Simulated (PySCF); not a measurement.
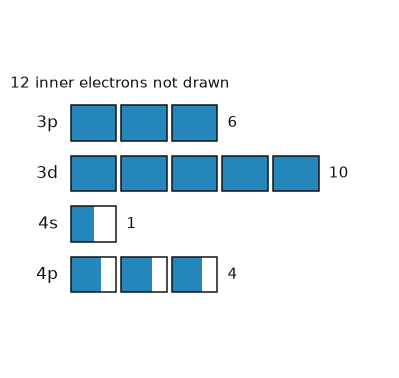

**Figure 1.** The outer shells of the nominal configuration: a box for each of the 2l + 1 orbitals, shaded by the share of the shell that is filled, with the electron count at the right.

Run report: As, atomic calculation

As, configuration 1s2 2s2 2p6 3s2 3p6 3d10 4s1 4p4, multiplicity 4. Computed at this level: unrestricted HF, def2-TZVPPD, non-relativistic, point nucleus (PySCF).

**Key numbers**

- outcome: converged
- total energy: −2233.8924 hartree
- kinetic energy: 2233.9395 hartree
- −E/T (1 by the virial theorem at the basis-set limit): 1.0000
- ⟨S²⟩: 3.772
- ⟨L²⟩: 2.01
- SCF iterations: 7
- hardware: 1 CPU thread, shared host
- CPU time: 1.7 s (integrals apart)

**Remarks**

The driver held the occupations shell by shell, and empty s levels lie below the filled 4p. This is not the ground configuration of the species. To bear in mind: unstable response matrix: no polarizability.

**The input**
```python
from pyscf import gto, scf, dft, mp, cc
import basis_set_exchange as bse
mol = gto.M(atom="As 0 0 0", charge=0, spin=3, symmetry="D2h",
            basis=gto.basis.parse(bse.get_basis("def2-TZVPPD", elements=["As"], fmt="nwchem")))
mf = scf.UHF(mol)
mf.irrep_nelec = {'Ag': (6, 5), 'B1g': (1, 1), 'B2g': (1, 1), 'B3g': (1, 1), 'B1u': (3, 2), 'B2u': (3, 3), 'B3u': (3, 2)}
mf.kernel()
```

The script is an equivalent of what the driver set up; the driver started from orbitals of its own, so the log can be shorter than this script's would be, and it computed the properties (radii, ⟨L²⟩, response) afterwards. It held the occupations shell by shell, which the script's counts by irreducible representation don't always enforce.

**Output (extracts)**
```
damping factor = 0
level_shift factor = 0
DIIS = <class 'pyscf.scf.diis.CDIIS'>
diis_start_cycle = 1
diis_space = 10
diis_damp = 0
SCF conv_tol = 1e-09
SCF conv_tol_grad = None
number electrons alpha = 18  beta = 15
cycle= 1 E= -2233.89221939576  delta_E= -0.00229  |g|= 0.0141  |ddm|= 0.0418
cycle= 2 E= -2233.89238066708  delta_E= -0.000161  |g|= 0.00457  |ddm|= 0.012
cycle= 3 E= -2233.89240194849  delta_E= -2.13e-05  |g|= 0.000676  |ddm|= 0.00726
cycle= 4 E= -2233.89240266878  delta_E= -7.2e-07  |g|= 0.00028  |ddm|= 0.00204
cycle= 5 E= -2233.89240275633  delta_E= -8.75e-08  |g|= 0.000107  |ddm|= 0.000657
cycle= 6 E= -2233.89240277762  delta_E= -2.13e-08  |g|= 1.37e-05  |ddm|= 0.00048
cycle= 7 E= -2233.89240277794  delta_E= -3.22e-10  |g|= 1.62e-06  |ddm|= 5.81e-05
converged SCF energy = -2233.89240277794  <S^2> = 3.7716522  2S+1 = 4.0108115
```

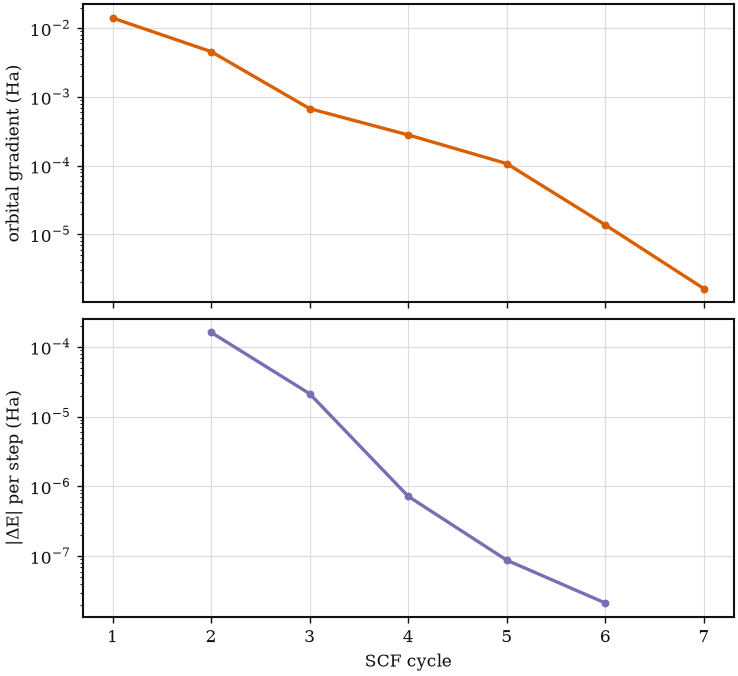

**Figure 2.** Convergence: orbital gradient and change of the energy from step to step (the smallest changes aren't drawn) against the SCF cycle. The residual falls at every step. It goes from 0.014 to 1.6×10⁻⁶ in 7 steps.

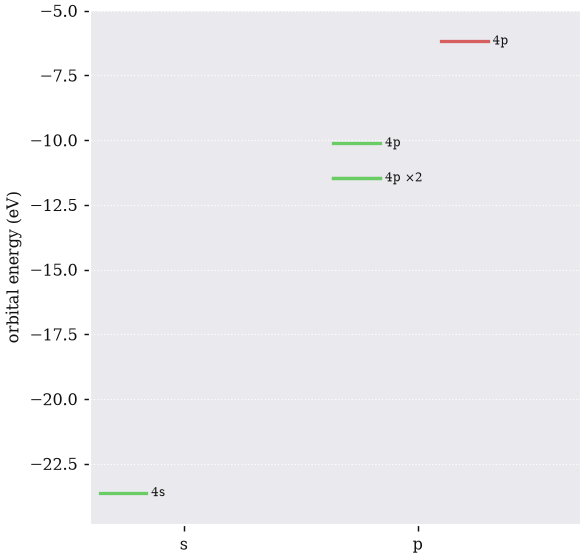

**Figure 3.** Orbital energies of the mean field, from the top down to −23.6 eV, by angular momentum, α spin at the left of each column and β at the right; ×n counts the orbitals under one label. Empty levels that the record names by l alone aren't drawn. The highest filled orbital is 4p β at −6.19 eV, the lowest empty one s β at −6.37 eV.

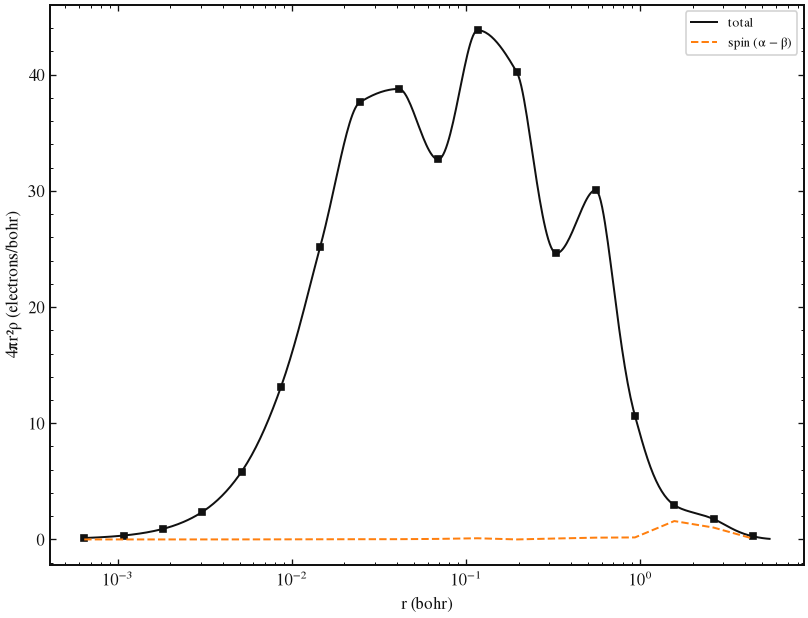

**Figure 4.** Spherically averaged radial density 4πr²ρ of the mean field and its spin part; markers are the stored points, which are sparse, and the line is a monotone interpolation between them. The largest stored value is 43.8 electrons/bohr at r = 0.12 bohr. Root-mean-square radii of the shells: 2s 0.224, 3s 0.650, 3p 0.671, 3d 0.745, 4s 2.13, 4p 2.68 bohr.
